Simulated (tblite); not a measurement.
# CH4F2GeO: geometry relaxation

System: CH4F2GeO.
Method: GFN1-xTB, R-SCC (tblite 0.8.0).

The geometry comes from this level: PBE0-D4/def2-TZVP.

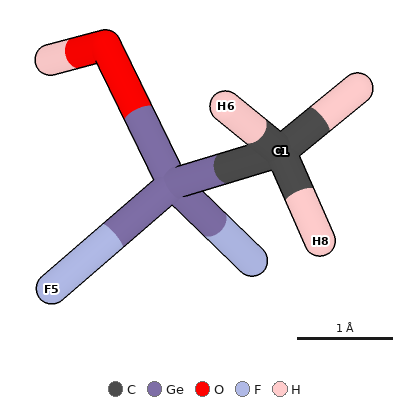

The structure as given in the input (stick view, seen at a tilt; atoms are numbered from 1 in the order of the input). Sticks mark near contacts. Bond lengths as drawn: C–Ge 1.91 Å, C–H 1.09 Å, F–Ge 1.73 Å, Ge–O 1.75 Å and H–O 0.96 Å.

Key numbers

- outcome: converged
- total energy: −20.977726 hartree
- largest force: 0.003 eV/Å
- dipole moment: 1.91 D
- hardware: 1 thread of Arm Neoverse V2, 24 GiB of memory available, shared host
- wall time: 0.62 s
- peak memory: 0.093 GiB

Input (xtb_job.py)
```python
import json
import numpy as np
from ase.io import read
from tblite.ase import TBLite
from ase.units import kcal, mol as mol_
from ase.units import Debye
from ase.optimize import LBFGS

molecule = read("input.xyz")
start = molecule.get_positions()

molecule.calc = TBLite(method="GFN1-xTB", charge=0, accuracy=0.1, verbosity=0)
opt = LBFGS(molecule, trajectory="opt.traj", logfile="-")
done = opt.run(fmax=0.005, steps=500)
print("converged:", done, "after", opt.nsteps, "steps")
print(f"E: {molecule.get_potential_energy() / (kcal / mol_):.6f} kcal/mol")
print(f"Dipole: {np.linalg.norm(molecule.get_dipole_moment()) / Debye:.4f} D")
print("Charges:", np.round(molecule.get_charges(), 4))
print("Final positions (angstrom):")
for a in molecule:
    print(f"{a.symbol:<2} {a.x:12.6f} {a.y:12.6f} {a.z:12.6f}")
print(f"largest displacement {np.linalg.norm(molecule.positions - start, axis=1).max():.4f} angstrom")
json.dump(dict(energy=molecule.get_potential_energy(), forces=molecule.get_forces().tolist(), dipole=molecule.get_dipole_moment().tolist(), charges=molecule.get_charges().tolist(),
               symbols=molecule.get_chemical_symbols(), start=start.tolist(), final=molecule.positions.tolist(), success=bool(done)), open("results.json", "w"))
```

File input.xyz
```
9

C     -1.292100    -0.309800    -0.204900
Ge     0.541800     0.224100    -0.136700
O      1.320900    -0.255100     1.352300
F      1.456300    -0.410400    -1.456600
F      0.734400     1.929700    -0.324500
H     -1.832900     0.147500     0.623100
H     -1.356100    -1.394600    -0.126400
H     -1.727300     0.014500    -1.149400
H      2.243600     0.007700     1.405900
```

Launched with:
```bash
python xtb_job.py
```

The program's output
```
Step     Time          Energy          fmax
LBFGS:    0 17:34:50     -570.817984        0.309459
LBFGS:    1 17:34:50     -570.820601        0.173572
LBFGS:    2 17:34:50     -570.824025        0.182245
LBFGS:    3 17:34:50     -570.825438        0.127629
LBFGS:    4 17:34:50     -570.826710        0.105407
LBFGS:    5 17:34:50     -570.828125        0.115176
LBFGS:    6 17:34:50     -570.829392        0.088679
LBFGS:    7 17:34:50     -570.830369        0.089856
LBFGS:    8 17:34:50     -570.830844        0.066793
LBFGS:    9 17:34:50     -570.831040        0.057581
LBFGS:   10 17:34:50     -570.831197        0.051652
LBFGS:   11 17:34:50     -570.831471        0.065087
LBFGS:   12 17:34:50     -570.831866        0.096476
LBFGS:   13 17:34:50     -570.832236        0.083951
LBFGS:   14 17:34:50     -570.832425        0.039575
LBFGS:   15 17:34:50     -570.832502        0.028986
LBFGS:   16 17:34:50     -570.832560        0.026443
LBFGS:   17 17:34:50     -570.832623        0.030218
LBFGS:   18 17:34:50     -570.832665        0.022767
LBFGS:   19 17:34:50     -570.832692        0.012605
LBFGS:   20 17:34:50     -570.832719        0.018306
LBFGS:   21 17:34:50     -570.832766        0.023424
LBFGS:   22 17:34:50     -570.832831        0.033596
LBFGS:   23 17:34:50     -570.832886        0.027201
LBFGS:   24 17:34:50     -570.832911        0.013721
LBFGS:   25 17:34:50     -570.832922        0.011260
LBFGS:   26 17:34:50     -570.832936        0.013079
LBFGS:   27 17:34:50     -570.832957        0.019189
LBFGS:   28 17:34:50     -570.832979        0.018185
LBFGS:   29 17:34:50     -570.832993        0.009299
LBFGS:   30 17:34:50     -570.832999        0.008240
LBFGS:   31 17:34:50     -570.833003        0.006875
LBFGS:   32 17:34:50     -570.833009        0.008477
LBFGS:   33 17:34:50     -570.833014        0.006601
LBFGS:   34 17:34:50     -570.833016        0.002950
converged: True after 34 steps
E: -13163.722161 kcal/mol
Dipole: 1.9103 D
Charges: [-0.1023  0.711  -0.5493 -0.3117 -0.3117  0.0655  0.0655  0.0646  0.3684]
Final positions (angstrom):
C     -1.306101    -0.310080    -0.213168
Ge     0.535506     0.212485    -0.116077
O      1.360442    -0.239769     1.347398
F      1.478829    -0.409444    -1.409910
F      0.762987     1.906106    -0.290616
H     -1.872103     0.138031     0.604145
H     -1.398123    -1.394231    -0.140277
H     -1.749563     0.011038    -1.156495
H      2.276726     0.039464     1.357799
largest displacement 0.0665 angstrom
```

Trajectory as extended XYZ (Å, eV, eV/Å), 23 of the 35 frames kept, from step=0 to step=34
```
9
Properties=species:S:1:pos:R:3:forces:R:3 step=0 energy=-570.81798
C    -1.2921   -0.3098   -0.2049    0.1380   0.0646  -0.0418
Ge    0.5418    0.2241   -0.1367    0.0557   0.0043   0.0291
O     1.3209   -0.2551    1.3523    0.1996   0.1507  -0.1823
F     1.4563   -0.4104   -1.4566   -0.0014   0.0704   0.1570
F     0.7344    1.9297   -0.3245    0.0656  -0.1521   0.0500
H    -1.8329    0.1475    0.6231   -0.0905  -0.0424  -0.0271
H    -1.3561   -1.3946   -0.1264   -0.1028  -0.0029  -0.0062
H    -1.7273    0.0145   -1.1494   -0.1348  -0.0480   0.0141
H     2.2436    0.0077    1.4059   -0.1294  -0.0446   0.0072
9
Properties=species:S:1:pos:R:3:forces:R:3 step=2 energy=-570.82403
C    -1.2863   -0.3072   -0.2066   -0.0702  -0.0250   0.0034
Ge    0.5448    0.2244   -0.1353   -0.0238   0.0080  -0.0327
O     1.3259   -0.2488    1.3426   -0.0559  -0.0056  -0.0250
F     1.4566   -0.4068   -1.4484    0.0518   0.0247   0.0600
F     0.7381    1.9220   -0.3218    0.0684  -0.0318   0.0322
H    -1.8373    0.1449    0.6210   -0.0232  -0.0440  -0.0632
H    -1.3615   -1.3939   -0.1268   -0.0538   0.0591  -0.0135
H    -1.7344    0.0119   -1.1485   -0.0685  -0.0347   0.0287
H     2.2427    0.0071    1.4065    0.1752   0.0492   0.0102
9
Properties=species:S:1:pos:R:3:forces:R:3 step=3 energy=-570.82544
C    -1.2856   -0.3067   -0.2071   -0.1036  -0.0296  -0.0063
Ge    0.5454    0.2246   -0.1354   -0.0663  -0.0006  -0.0429
O     1.3273   -0.2465    1.3387    0.0117  -0.0203   0.0490
F     1.4578   -0.4049   -1.4443    0.0744   0.0032   0.0132
F     0.7409    1.9185   -0.3202    0.0674   0.0241   0.0225
H    -1.8394    0.1432    0.6190   -0.0197  -0.0243  -0.0394
H    -1.3646   -1.3925   -0.1273   -0.0366   0.0327  -0.0119
H    -1.7384    0.0103   -1.1476   -0.0489  -0.0238   0.0183
H     2.2452    0.0076    1.4070    0.1216   0.0386  -0.0026
9
Properties=species:S:1:pos:R:3:forces:R:3 step=5 energy=-570.82812
C    -1.2898   -0.3070   -0.2092   -0.0650  -0.0100  -0.0185
Ge    0.5423    0.2247   -0.1376   -0.0293  -0.0231   0.0286
O     1.3335   -0.2428    1.3349    0.0888  -0.0077   0.0730
F     1.4648   -0.4016   -1.4363    0.0775  -0.0213  -0.0408
F     0.7501    1.9144   -0.3159    0.0467   0.0770   0.0060
H    -1.8452    0.1391    0.6141   -0.0450   0.0304   0.0429
H    -1.3725   -1.3896   -0.1287   -0.0148  -0.0682  -0.0047
H    -1.7490    0.0061   -1.1456   -0.0396   0.0105  -0.0471
H     2.2544    0.0104    1.4070   -0.0192   0.0124  -0.0393
9
Properties=species:S:1:pos:R:3:forces:R:3 step=6 energy=-570.82939
C    -1.2942   -0.3077   -0.2105   -0.0273  -0.0016  -0.0118
Ge    0.5397    0.2241   -0.1381    0.0263  -0.0224   0.0643
O     1.3381   -0.2414    1.3351    0.0677   0.0020   0.0397
F     1.4707   -0.4005   -1.4334    0.0520  -0.0185  -0.0333
F     0.7562    1.9144   -0.3135    0.0278   0.0577   0.0032
H    -1.8493    0.1377    0.6126   -0.0488   0.0419   0.0600
H    -1.3769   -1.3896   -0.1296   -0.0091  -0.0882  -0.0030
H    -1.7554    0.0042   -1.1458   -0.0324   0.0208  -0.0642
H     2.2597    0.0124    1.4061   -0.0561   0.0084  -0.0548
9
Properties=species:S:1:pos:R:3:forces:R:3 step=8 energy=-570.83084
C    -1.3011   -0.3090   -0.2122    0.0134   0.0010   0.0065
Ge    0.5384    0.2227   -0.1359    0.0432  -0.0054   0.0403
O     1.3443   -0.2405    1.3371   -0.0140  -0.0030  -0.0025
F     1.4795   -0.4001   -1.4313   -0.0014   0.0006   0.0154
F     0.7643    1.9168   -0.3105    0.0020  -0.0124   0.0090
H    -1.8558    0.1378    0.6129   -0.0159   0.0120   0.0107
H    -1.3823   -1.3929   -0.1309   -0.0060  -0.0211  -0.0056
H    -1.7639    0.0029   -1.1486    0.0047   0.0087  -0.0155
H     2.2650    0.0159    1.4022   -0.0261   0.0195  -0.0583
9
Properties=species:S:1:pos:R:3:forces:R:3 step=9 energy=-570.83104
C    -1.3016   -0.3091   -0.2122    0.0124   0.0002   0.0073
Ge    0.5393    0.2223   -0.1346    0.0110  -0.0028   0.0136
O     1.3446   -0.2406    1.3376   -0.0218  -0.0091   0.0052
F     1.4805   -0.4002   -1.4310   -0.0059   0.0034   0.0240
F     0.7651    1.9171   -0.3101    0.0015  -0.0218   0.0115
H    -1.8567    0.1383    0.6134   -0.0022  -0.0018  -0.0108
H    -1.3828   -1.3940   -0.1311   -0.0054   0.0080  -0.0063
H    -1.7645    0.0031   -1.1494    0.0172   0.0011   0.0080
H     2.2647    0.0167    1.4003   -0.0067   0.0227  -0.0525
9
Properties=species:S:1:pos:R:3:forces:R:3 step=11 energy=-570.83147
C    -1.3016   -0.3093   -0.2118   -0.0004  -0.0009   0.0013
Ge    0.5410    0.2214   -0.1315   -0.0584  -0.0049  -0.0284
O     1.3443   -0.2414    1.3391   -0.0047  -0.0137   0.0260
F     1.4819   -0.4000   -1.4286   -0.0023   0.0008   0.0243
F     0.7669    1.9159   -0.3084    0.0035  -0.0183   0.0144
H    -1.8588    0.1388    0.6133    0.0171  -0.0177  -0.0313
H    -1.3843   -1.3951   -0.1321   -0.0007   0.0397  -0.0033
H    -1.7643    0.0035   -1.1501    0.0335  -0.0050   0.0318
H     2.2636    0.0199    1.3928    0.0123   0.0201  -0.0348
9
Properties=species:S:1:pos:R:3:forces:R:3 step=12 energy=-570.83187
C    -1.3017   -0.3095   -0.2115   -0.0112  -0.0011  -0.0048
Ge    0.5413    0.2203   -0.1288   -0.0871  -0.0084  -0.0406
O     1.3442   -0.2424    1.3410    0.0163  -0.0080   0.0279
F     1.4837   -0.3997   -1.4249    0.0007  -0.0042   0.0191
F     0.7693    1.9140   -0.3058    0.0027  -0.0104   0.0155
H    -1.8609    0.1389    0.6124    0.0239  -0.0208  -0.0297
H    -1.3864   -1.3954   -0.1332    0.0043   0.0430   0.0017
H    -1.7638    0.0036   -1.1500    0.0376  -0.0024   0.0293
H     2.2628    0.0239    1.3837    0.0127   0.0123  -0.0183
9
Properties=species:S:1:pos:R:3:forces:R:3 step=14 energy=-570.83242
C    -1.3030   -0.3099   -0.2114   -0.0168  -0.0007  -0.0094
Ge    0.5385    0.2179   -0.1257   -0.0379  -0.0089  -0.0073
O     1.3454   -0.2437    1.3446    0.0201   0.0107  -0.0082
F     1.4873   -0.3993   -1.4176   -0.0024  -0.0121   0.0085
F     0.7740    1.9103   -0.3007   -0.0061  -0.0008   0.0138
H    -1.8640    0.1380    0.6098    0.0099  -0.0048   0.0040
H    -1.3900   -1.3945   -0.1350    0.0076   0.0037   0.0089
H    -1.7623    0.0037   -1.1494    0.0195   0.0130  -0.0134
H     2.2627    0.0311    1.3683    0.0060  -0.0001   0.0031
9
Properties=species:S:1:pos:R:3:forces:R:3 step=15 energy=-570.83250
C    -1.3035   -0.3100   -0.2117   -0.0118  -0.0006  -0.0065
Ge    0.5373    0.2175   -0.1257   -0.0054  -0.0049   0.0063
O     1.3459   -0.2435    1.3447    0.0065   0.0110  -0.0175
F     1.4875   -0.3995   -1.4168   -0.0057  -0.0120   0.0075
F     0.7743    1.9099   -0.2999   -0.0091  -0.0021   0.0124
H    -1.8640    0.1378    0.6095    0.0014   0.0011   0.0112
H    -1.3902   -1.3942   -0.1349    0.0045  -0.0084   0.0071
H    -1.7617    0.0039   -1.1496    0.0104   0.0146  -0.0227
H     2.2630    0.0318    1.3671    0.0091   0.0013   0.0022
9
Properties=species:S:1:pos:R:3:forces:R:3 step=17 energy=-570.83262
C    -1.3049   -0.3101   -0.2123    0.0017   0.0004   0.0000
Ge    0.5353    0.2168   -0.1255    0.0277   0.0036   0.0115
O     1.3469   -0.2428    1.3440   -0.0008   0.0054  -0.0109
F     1.4873   -0.4007   -1.4153   -0.0092  -0.0107   0.0039
F     0.7738    1.9093   -0.2982   -0.0124  -0.0023   0.0082
H    -1.8637    0.1375    0.6099   -0.0091   0.0044   0.0052
H    -1.3900   -1.3942   -0.1344   -0.0045  -0.0102  -0.0018
H    -1.7600    0.0053   -1.1511   -0.0013   0.0068  -0.0147
H     2.2639    0.0326    1.3657    0.0078   0.0026  -0.0013
9
Properties=species:S:1:pos:R:3:forces:R:3 step=19 energy=-570.83269
C    -1.3056   -0.3102   -0.2127    0.0074   0.0017   0.0013
Ge    0.5352    0.2162   -0.1244    0.0081   0.0024   0.0008
O     1.3478   -0.2422    1.3434    0.0088  -0.0010   0.0082
F     1.4869   -0.4021   -1.4136   -0.0058  -0.0105  -0.0031
F     0.7731    1.9085   -0.2961   -0.0109   0.0048   0.0042
H    -1.8643    0.1376    0.6101   -0.0068   0.0003  -0.0096
H    -1.3904   -1.3947   -0.1344   -0.0079   0.0038  -0.0081
H    -1.7587    0.0065   -1.1528   -0.0002  -0.0032   0.0060
H     2.2646    0.0340    1.3633    0.0073   0.0017   0.0003
9
Properties=species:S:1:pos:R:3:forces:R:3 step=20 energy=-570.83272
C    -1.3056   -0.3101   -0.2127    0.0065   0.0018   0.0008
Ge    0.5355    0.2161   -0.1239   -0.0061  -0.0009  -0.0024
O     1.3483   -0.2420    1.3435    0.0125  -0.0023   0.0132
F     1.4866   -0.4029   -1.4129   -0.0036  -0.0097  -0.0055
F     0.7726    1.9083   -0.2952   -0.0091   0.0076   0.0025
H    -1.8648    0.1376    0.6099   -0.0037  -0.0014  -0.0138
H    -1.3909   -1.3948   -0.1347   -0.0069   0.0091  -0.0088
H    -1.7583    0.0069   -1.1532    0.0024  -0.0053   0.0120
H     2.2651    0.0346    1.3621    0.0079   0.0011   0.0020
9
Properties=species:S:1:pos:R:3:forces:R:3 step=22 energy=-570.83283
C    -1.3054   -0.3099   -0.2131   -0.0002   0.0003  -0.0003
Ge    0.5364    0.2155   -0.1220   -0.0319  -0.0104  -0.0009
O     1.3517   -0.2412    1.3442    0.0148  -0.0023   0.0144
F     1.4849   -0.4072   -1.4110    0.0002  -0.0011  -0.0076
F     0.7694    1.9083   -0.2913   -0.0021   0.0077  -0.0044
H    -1.8671    0.1377    0.6081    0.0039  -0.0017  -0.0154
H    -1.3931   -1.3946   -0.1364   -0.0010   0.0140  -0.0080
H    -1.7564    0.0080   -1.1545    0.0081  -0.0058   0.0166
H     2.2681    0.0369    1.3588    0.0083  -0.0006   0.0057
9
Properties=species:S:1:pos:R:3:forces:R:3 step=23 energy=-570.83289
C    -1.3053   -0.3097   -0.2134   -0.0033  -0.0010   0.0003
Ge    0.5364    0.2151   -0.1211   -0.0246  -0.0107   0.0047
O     1.3539   -0.2406    1.3447    0.0097  -0.0008   0.0078
F     1.4837   -0.4097   -1.4105   -0.0012   0.0057  -0.0045
F     0.7673    1.9086   -0.2894    0.0006   0.0013  -0.0078
H    -1.8681    0.1377    0.6069    0.0034   0.0014  -0.0089
H    -1.3943   -1.3942   -0.1374    0.0014   0.0074  -0.0062
H    -1.7552    0.0086   -1.1549    0.0073  -0.0025   0.0093
H     2.2702    0.0379    1.3579    0.0068  -0.0007   0.0052
9
Properties=species:S:1:pos:R:3:forces:R:3 step=25 energy=-570.83292
C    -1.3053   -0.3097   -0.2135   -0.0027  -0.0016   0.0015
Ge    0.5358    0.2146   -0.1206    0.0023  -0.0030   0.0082
O     1.3553   -0.2403    1.3450    0.0023   0.0004   0.0003
F     1.4827   -0.4107   -1.4107   -0.0055   0.0097   0.0013
F     0.7659    1.9089   -0.2891   -0.0001  -0.0080  -0.0079
H    -1.8684    0.1379    0.6060   -0.0027   0.0047   0.0014
H    -1.3946   -1.3938   -0.1381    0.0001  -0.0046  -0.0033
H    -1.7544    0.0088   -1.1548    0.0026   0.0024  -0.0036
H     2.2717    0.0379    1.3586    0.0036  -0.0001   0.0019
9
Properties=species:S:1:pos:R:3:forces:R:3 step=26 energy=-570.83294
C    -1.3054   -0.3098   -0.2134   -0.0014  -0.0013   0.0016
Ge    0.5355    0.2144   -0.1203    0.0114   0.0012   0.0063
O     1.3557   -0.2403    1.3451    0.0008   0.0002  -0.0001
F     1.4824   -0.4105   -1.4108   -0.0065   0.0091   0.0028
F     0.7656    1.9088   -0.2894   -0.0009  -0.0098  -0.0066
H    -1.8685    0.1381    0.6059   -0.0051   0.0041   0.0040
H    -1.3947   -1.3938   -0.1384   -0.0017  -0.0073  -0.0016
H    -1.7541    0.0088   -1.1548    0.0012   0.0036  -0.0070
H     2.2722    0.0379    1.3590    0.0023   0.0002   0.0006
9
Properties=species:S:1:pos:R:3:forces:R:3 step=28 energy=-570.83298
C    -1.3059   -0.3100   -0.2133    0.0015   0.0002   0.0003
Ge    0.5350    0.2132   -0.1181    0.0166   0.0072  -0.0019
O     1.3579   -0.2400    1.3461   -0.0005  -0.0011   0.0020
F     1.4805   -0.4099   -1.4104   -0.0040   0.0041   0.0020
F     0.7643    1.9074   -0.2901   -0.0014  -0.0065  -0.0026
H    -1.8696    0.1390    0.6049   -0.0071  -0.0036   0.0050
H    -1.3955   -1.3941   -0.1399   -0.0065  -0.0052   0.0045
H    -1.7525    0.0095   -1.1553    0.0014   0.0045  -0.0080
H     2.2744    0.0385    1.3589   -0.0001   0.0003  -0.0013
9
Properties=species:S:1:pos:R:3:forces:R:3 step=29 energy=-570.83299
C    -1.3061   -0.3100   -0.2132    0.0015   0.0006  -0.0005
Ge    0.5351    0.2128   -0.1170    0.0074   0.0045  -0.0032
O     1.3591   -0.2399    1.3466    0.0001  -0.0011   0.0027
F     1.4796   -0.4098   -1.4099   -0.0006   0.0017  -0.0006
F     0.7636    1.9067   -0.2900   -0.0002  -0.0015  -0.0018
H    -1.8705    0.1392    0.6045   -0.0049  -0.0072   0.0022
H    -1.3962   -1.3943   -0.1406   -0.0067  -0.0004   0.0059
H    -1.7516    0.0100   -1.1557    0.0035   0.0033  -0.0041
H     2.2754    0.0390    1.3582   -0.0001   0.0000  -0.0006
9
Properties=species:S:1:pos:R:3:forces:R:3 step=31 energy=-570.83300
C    -1.3061   -0.3100   -0.2132    0.0004   0.0002  -0.0001
Ge    0.5355    0.2127   -0.1164   -0.0050  -0.0020   0.0000
O     1.3599   -0.2398    1.3471    0.0005   0.0001   0.0005
F     1.4791   -0.4100   -1.4095    0.0025   0.0004  -0.0033
F     0.7632    1.9062   -0.2899    0.0015   0.0036  -0.0019
H    -1.8713    0.1390    0.6043   -0.0013  -0.0066  -0.0014
H    -1.3970   -1.3944   -0.1407   -0.0042   0.0037   0.0038
H    -1.7508    0.0105   -1.1562    0.0053   0.0011   0.0015
H     2.2761    0.0395    1.3575    0.0004  -0.0005   0.0009
9
Properties=species:S:1:pos:R:3:forces:R:3 step=32 energy=-570.83301
C    -1.3061   -0.3100   -0.2132   -0.0003  -0.0003   0.0007
Ge    0.5356    0.2126   -0.1163   -0.0072  -0.0040   0.0020
O     1.3601   -0.2398    1.3473    0.0001   0.0010  -0.0015
F     1.4790   -0.4099   -1.4096    0.0029   0.0001  -0.0032
F     0.7631    1.9061   -0.2900    0.0018   0.0043  -0.0015
H    -1.8717    0.1386    0.6042   -0.0003  -0.0037  -0.0021
H    -1.3975   -1.3944   -0.1406   -0.0022   0.0033   0.0014
H    -1.7504    0.0107   -1.1564    0.0049   0.0001   0.0031
H     2.2764    0.0396    1.3574    0.0003  -0.0007   0.0011
9
Properties=species:S:1:pos:R:3:forces:R:3 step=34 energy=-570.83302
C    -1.3061   -0.3101   -0.2132   -0.0003  -0.0009   0.0019
Ge    0.5355    0.2125   -0.1161   -0.0014  -0.0012   0.0008
O     1.3604   -0.2398    1.3474   -0.0006   0.0012  -0.0026
F     1.4788   -0.4094   -1.4099    0.0011  -0.0002  -0.0005
F     0.7630    1.9061   -0.2906    0.0007   0.0013   0.0001
H    -1.8721    0.1380    0.6041   -0.0011   0.0014  -0.0003
H    -1.3981   -1.3942   -0.1403   -0.0002  -0.0008  -0.0015
H    -1.7496    0.0110   -1.1565    0.0022  -0.0003   0.0018
H     2.2767    0.0395    1.3578   -0.0003  -0.0005   0.0003
```

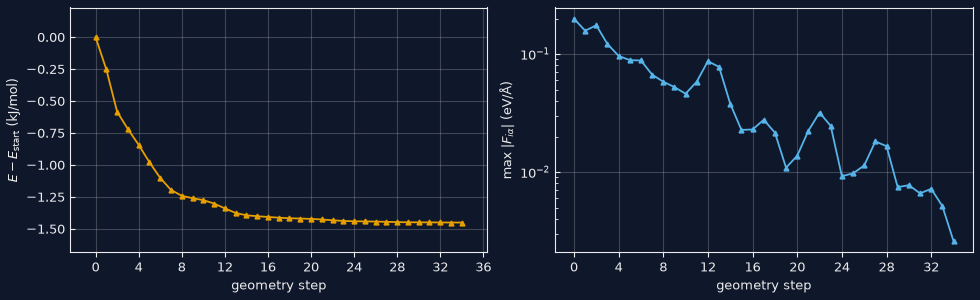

Progress of the relaxation, step by step (steps are counted from 0).

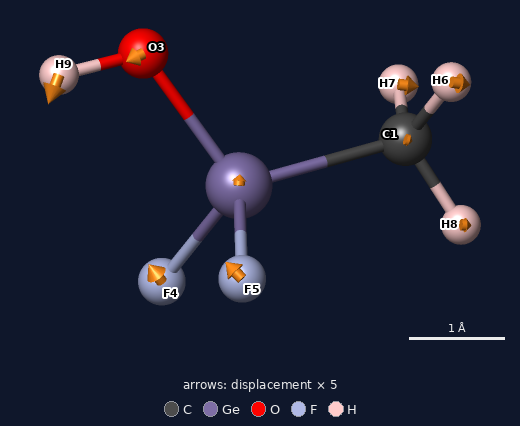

The starting structure with the displacements as orange arrows, magnified 5 times (ball-and-stick view, seen at a tilt). The two geometries are laid on each other by the best rigid fit. The largest move after the best rigid fit is that of H9, 0.066 Å. By element the largest moves are H 0.066 Å, F 0.052 Å, O 0.043 Å, Ge 0.025 Å, C 0.016 Å. Among the contacts that change: Ge2–F4 1.727 → 1.718 Å, Ge2–O3 1.747 → 1.740 Å, C1–Ge2 1.911 → 1.917 Å. Among the angles that change: C1–Ge2–O3 112.4° → 115.3°, O3–Ge2–F4 108.3° → 106.2°. Over 34 geometry steps the energy falls by 1.45 kJ/mol. The largest force component goes from 0.2 to 0.0026 eV/Å. (Atoms are counted from 1 in the order of the input.)
